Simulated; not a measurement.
**C2H5N (N-methylmethanimine) at CAM-B3LYP/aug-cc-pVDZ**

What is the electronic atomisation energy of C2H5N (N-methylmethanimine) at CAM-B3LYP/aug-cc-pVDZ? 

Program for the calculation: unnamed code.

40 further runs of the same task are left out: 40 set aside as unsound or not needed.

### 1 The molecule

The species is C2H5N (8 atoms), meant as a singlet with charge 0. As SMILES, `C=NC`. The coordinates come from a PBE0-D4/def2-TZVP relaxation.

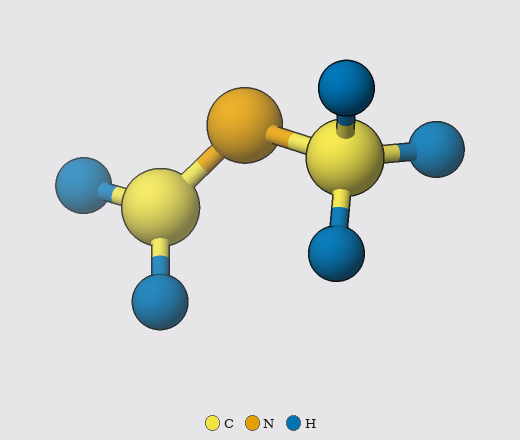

Viewed from a chosen angle; carbon yellow, nitrogen amber, hydrogen blue.

### 2 A single-point energy at CAM-B3LYP/aug-cc-pVDZ

The input, molecule.yaml:

```yaml
crystal:
  periodic: [false, false, false]
  atoms:
    - {symbol: C, position_ang: [-0.710300, 0.748600, -0.789300]}
    - {symbol: "N", position_ang: [0.446000, 0.313400, -0.558400]}
    - {symbol: C, position_ang: [0.623700, -0.564000, 0.568100]}
    - {symbol: H, position_ang: [-1.585200, 0.492200, -0.173900]}
    - {symbol: H, position_ang: [-0.872600, 1.413800, -1.636900]}
    - {symbol: H, position_ang: [-0.302900, -0.759200, 1.127700]}
    - {symbol: H, position_ang: [1.036200, -1.514100, 0.218000]}
    - {symbol: H, position_ang: [1.365100, -0.130600, 1.244700]}
basis:
  gaussian:
    orbitals: aug-cc-pVDZ
hamiltonian:
  xc: {name: CAM-B3LYP}
accuracy: high
output: {orbitals: {seedname: orbitals}}
```

Command:

```
$ dft run molecule.yaml --threads 1 --pin off --max-ram 3480MiB --events-out events.jsonl --progress --plain --runs-dir runs
```

What it wrote:

```text
Warning: RAYON_NUM_THREADS=1 ignored (pool sized by the plan → 1); use --threads N
Functional definition: CAM-B3LYP
  name "CAM-B3LYP"
  parameter alpha = 0.19
  parameter beta = 0.46
  parameter omega = 0.33/bohr
  parameter ac = 0.81
  exchange = (1 - alpha - beta)*b88_x + beta*b88_x_sr(omega) + alpha*exact_x + beta*exact_x_lr(omega)
  correlation = (1 - ac)*vwn5_c + ac*lyp_c
2262 factors; integrals over basis functions are off by at most 3.2e-9 eV
526 factors; integrals over basis functions are off by at most 2.3e-9 eV
mean field evaluation 1: about -3637.9253 eV, gradient 4.6e1 eV
mean field evaluation 2: about -3636.9635 eV, gradient 5.1e1 eV
mean field evaluation 4: about -3643.0366 eV, gradient 2.0e0 eV
mean field evaluation 8: about -3643.0428 eV, gradient 6.2e-2 eV
mean field evaluation 16: about -3643.0428 eV, gradient 7.8e-6 eV
mean field -3643.04284647 eV, -133.8793552647 hartree, gradient 9.1e-8 eV, S^2 0.000000; 0 other end points of the search recorded, 0 dependent functions left out
reference -3643.04287071 eV, -133.8793561553 hartree; 12, 12 occupied and 102, 102 virtual orbitals, 2262 factors
Total energy: -3643.04287071 eV, -133.8793561553 hartree
```

It took 7.2 s on 1 thread of Arm Neoverse V2, shared host; peak memory 0.4 GiB.

### 3 The C atom

The input, molecule.yaml:

```yaml
crystal:
  periodic: [false, false, false]
  atoms:
    - symbol: C
      position_ang: [0.000000, 0.000000, 0.000000]
basis:
  gaussian: {orbitals: aug-cc-pVDZ}
magnetization: {spin_polarized: true, initial_magnetization: 2}
hamiltonian: {xc: {name: CAM-B3LYP}}
accuracy: high
```

Run the same way, it converges to -37.83163 Eh (log not shown).

### 4 The H atom

The input, molecule.yaml:

```yaml
crystal:
  periodic: [false, false, false]
  atoms:
    - {symbol: H, position_ang: [0.000000, 0.000000, 0.000000]}
basis:
  gaussian:
    orbitals: aug-cc-pVDZ
magnetization:
  spin_polarized: true
  initial_magnetization: 1
hamiltonian:
  xc: {name: CAM-B3LYP}
accuracy: high
```

Run the same way, it converges to -0.49832 Eh (log not shown).

### 5 The N atom

The input, job.yaml:

```yaml
crystal:
  periodic: [false, false, false]
  atoms:
    - symbol: "N"
      position_ang: [0.000000, 0.000000, 0.000000]
basis:
  gaussian:
    orbitals: aug-cc-pVDZ
total_charge: 0
magnetization:
  spin_polarized: true
  initial_magnetization: 3
hamiltonian:
  xc: {name: CAM-B3LYP}
accuracy: high
```

Run the same way, it converges to -54.57236 Eh (log not shown).

### 6 Results

Level: CAM-B3LYP/aug-cc-pVDZ.

| quantity | value |
| --- | --- |
| molecule: total energy | -133.87936 Eh |
| molecule: HOMO energy | -8.81 eV |
| molecule: LUMO energy | 0.39 eV |
| molecule: HOMO–LUMO gap | 9.20 eV |
| C atom: total energy | -37.83163 Eh |
| C atom: ⟨S²⟩ | 2.003 |
| H atom: total energy | -0.49832 Eh |
| H atom: ⟨S²⟩ | 0.750 |
| N atom: total energy | -54.57236 Eh |
| N atom: ⟨S²⟩ | 3.753 |
| electronic atomisation energy | 31.352 eV |

In words: Taking the molecule apart into free atoms costs 31.35 eV (3025 kJ/mol), before zero-point energy and without spin-orbit coupling.
